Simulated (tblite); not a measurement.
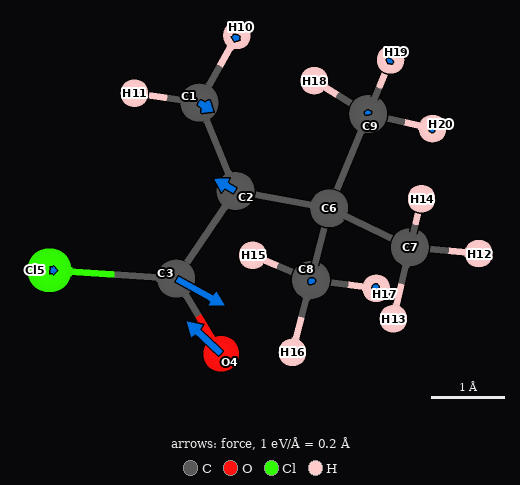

Starting geometry of C7H11ClO with the computed forces as blue arrows. The picture is a ball-and-stick view, seen at a tilt.

The calculation used GFN2-xTB geometry optimisation, gas phase (tblite 0.8.0). 

Q: What follows when this structure is relaxed?

A: It isn't relaxed: the largest force vector, on C3, is 4.01 eV/Å. The final displacements follow the starting forces only in part (cosine between the two patterns 0.41). The largest move after the best rigid fit is that of C3, 0.15 Å. Largest moves by element: C 0.15 Å, Cl 0.13 Å, H 0.12 Å, O 0.03 Å. Some distances before and after: C3–O4 1.244 → 1.188 Å, C2–C3 1.522 → 1.472 Å, C3–Cl5 1.750 → 1.782 Å, C1–C2 1.359 → 1.331 Å. Bond angles that change, for instance: C2–C3–O4 117.5° → 129.0°, C2–C3–Cl5 119.2° → 112.9°, O4–C3–Cl5 123.2° → 118.1°. Over 43 geometry steps the energy falls by 35.1 kJ/mol.

Time and hardware: the GFN2-xTB geometry optimisation behind this (20 atoms in its input) took 0.29 s on one thread of Arm Neoverse V2, with a peak memory of 0.18 GiB. The host was shared, so the time is rough.
